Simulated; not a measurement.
CH$_{4}$AlOSi (doublet)

Input file:

```
crystal:
  periodic: [false, false, false]
  atoms:
    - {symbol: C, position_ang: [0.636892, 0.117011, -0.922371]}
    - {symbol: Al, position_ang: [-0.209465, -1.417984, 0.089677]}
    - {symbol: O, position_ang: [-0.942095, -0.243662, 1.175350]}
    - {symbol: Si, position_ang: [-0.284532, 1.106613, 0.402204]}
    - {symbol: H, position_ang: [0.299631, 0.237072, -1.964125]}
    - {symbol: H, position_ang: [1.737716, 0.147712, -0.896799]}
    - {symbol: H, position_ang: [-1.345649, 2.004278, -0.145356]}
    - {symbol: H, position_ang: [0.614066, 1.882577, 1.308844]}
basis:
  gaussian: {orbitals: def2-TZVPD}
magnetization: {spin_polarized: true, initial_magnetization: 1}
hamiltonian: {xc: {name: PBE0}}
output: {forces: true, orbitals: {seedname: orbitals}}
```

Launched as:

```sh
dft run input.yaml --threads 2 --pin off --max-ram 4350MiB --events-out events.jsonl --progress --plain --runs-dir runs
```

Geometry: PBE0-D3(BJ)/def2-SVP.

Level of theory: isolated molecule in a Gaussian basis; Kohn-Sham density functional theory, functional PBE0.

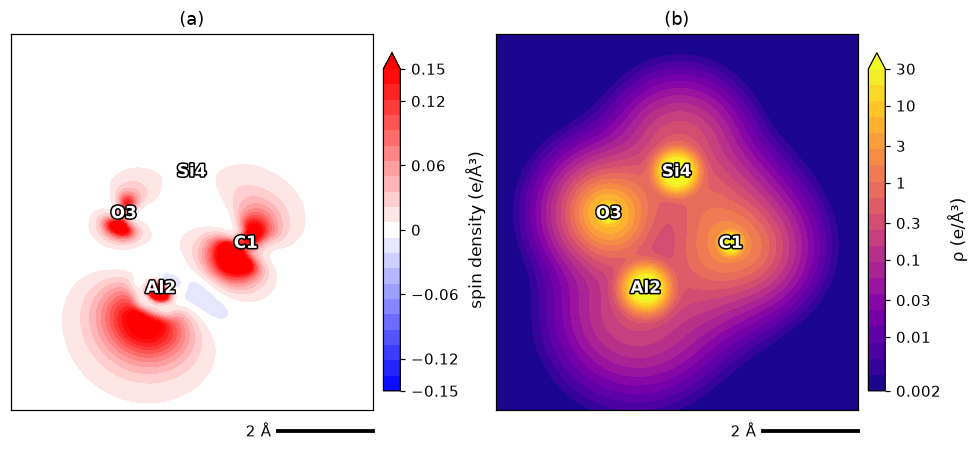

Figure 1. (a) spin density (α minus β); (b) electron density on the plane of atoms C1, Al2 and Si4.

### Describe what can be read from this map.

The section cuts through C, Al, O and Si sites. Si–O (1.69 Å): ρ at the midpoint is about 1.1 e/Å³. Al–O (1.76 Å): ρ is about 0.81 e/Å³ halfway. C–Si (1.89 Å): ρ is about 0.91 e/Å³ halfway. C–Al (2.02 Å): ρ at the midpoint is about 0.6 e/Å³. Al–Si (2.54 Å): ρ is about 0.38 e/Å³ halfway, with its minimum of 0.34 e/Å³ about 0.9 Å from Al. The unpaired spin (1 electron) lies mostly on Al2 (about 0.7) and C1 (about 0.2), in electrons by Hirshfeld's partition.

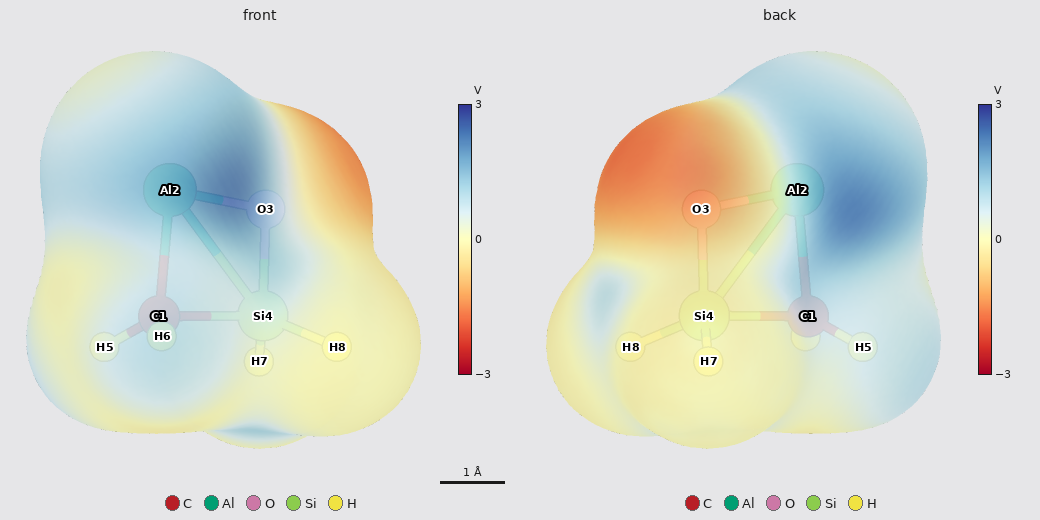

Figure 2. The electrostatic potential painted on the density surface at 0.002 e/bohr³, seen from the front and from behind; red is negative and blue positive.

### Describe the electrostatic potential map.

The most negative region (about −1.7 V) lies over O3, the most positive (about +2.3 V) over Al2. O3 is a likely acceptor of a hydrogen bond.

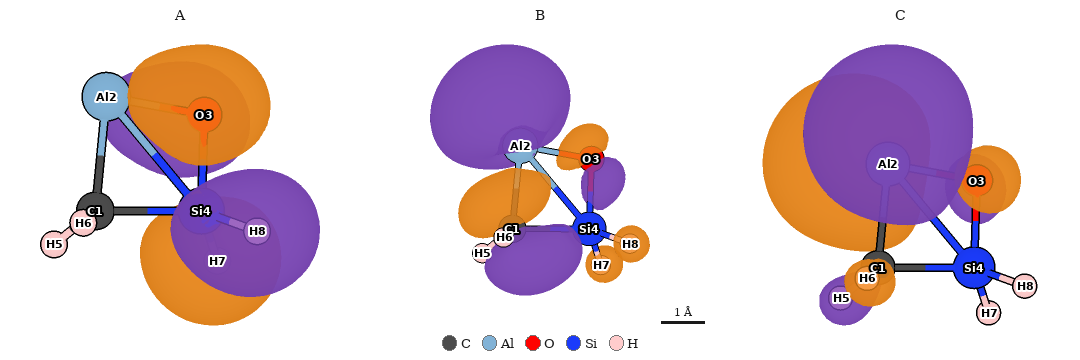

Figure 3. Three frontier orbitals at ±0.08 Å⁻³ᐟ² (orange and purple are the two phases), in no order.

### Which picture is the HOMO−1, the HOMO and the LUMO? All are α orbitals.

A is the HOMO−1 (α) (−8.54 eV). By Hirshfeld shares it lies mainly on O3 (about 40 %), Si4 (about 20 %), H7 (about 15 %) and H8 (about 15 %). B is the HOMO (α) (−6.03 eV). It lies mainly on Al2 (about 65 %) and C1 (about 20 %). C is the LUMO (α) (−1.43 eV). It lies mainly on Al2 (about 85 %) and O3 (about 5 %).

### What is the gap between the highest occupied and lowest empty α orbitals?

4.60 eV between the orbital energies.

Cost: the run behind this (8 atoms in its input) took 10 s on 2 threads of Arm Neoverse V1. The host was shared, and the program was a development build.
